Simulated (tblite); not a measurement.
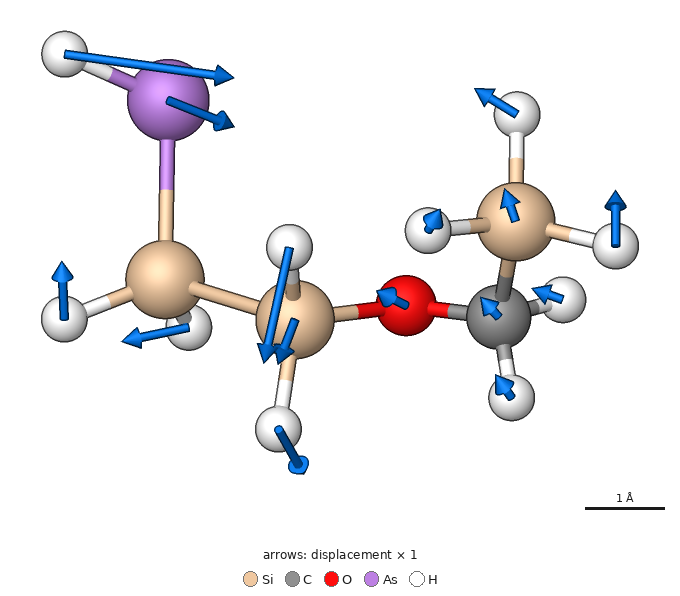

A relaxation of CH10AsOSi3 (multiplicity 2). The starting structure is drawn; blue arrows show the displacements, at their true length. The two geometries are superimposed by the best rigid fit.

The picture is a ball-and-stick view, seen at a tilt.

All numbers below come from tblite 0.8.0, GFN2-xTB geometry optimisation, gas phase. 

Question: Atoms of which element are displaced furthest, and by how much?

Answer: Hydrogen: up to 2.23 Å, against 1.04 Å for arsenic.

Question: Describe the change and its energy.

Answer: The largest move after the best rigid fit is that of an H atom, 2.23 Å. Largest moves by element: H 2.23 Å, As 1.04 Å, Si 0.65 Å, O 0.55 Å, C 0.37 Å. Among the contacts that change: Si–Si 3.296 → 3.909 Å, O–Si 1.700 → 1.630 Å, C–Si 1.854 → 1.907 Å, Si–Si 2.257 → 2.306 Å. Among the angles between lasting bonds that change: Si–As–H 108.5° → 91.8°, Si–Si–H 106.6° → 120.4°, C–O–Si 115.3° → 127.5°. Among other motions, groups turn about Si–Si by about 65°, C–O by about 45°, As–Si by about 45°. After 145 geometry steps the energy has fallen by 17.6 kcal/mol. The run took 1.4 s on 1 thread of Arm Neoverse V1, on a shared host.
